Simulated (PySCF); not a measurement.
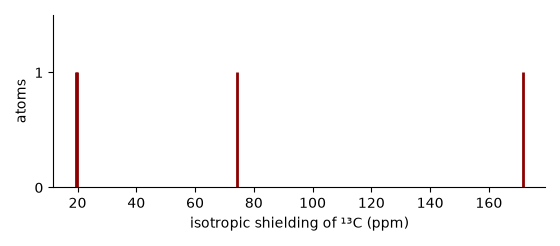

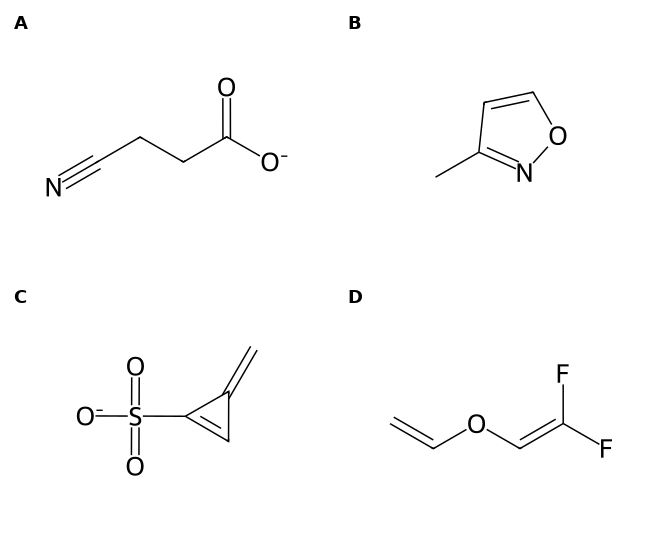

The sticks are computed shieldings of one of the molecules, for one fixed geometry (PBE0-D3(BJ)/def2-SVP) without averaging over rotations. Low shielding means a high chemical shift. Method: GIAO PBE0/pcSseg-1 NMR shielding, non-relativistic, IEF-PCM chloroform (PySCF 2.14.0).

> Match the spectrum to a structure.

B, `Cc1ccon1`. Its 4 C atoms give lines at 19.3, 19.9, 74.2, 171.6 ppm.

Time and hardware: 4 timed runs behind this (PBE0/pcSseg-1 NMR shielding; inputs of 11 atoms) needed 16 to 28 s of wall time each, on one thread (processor not recorded).
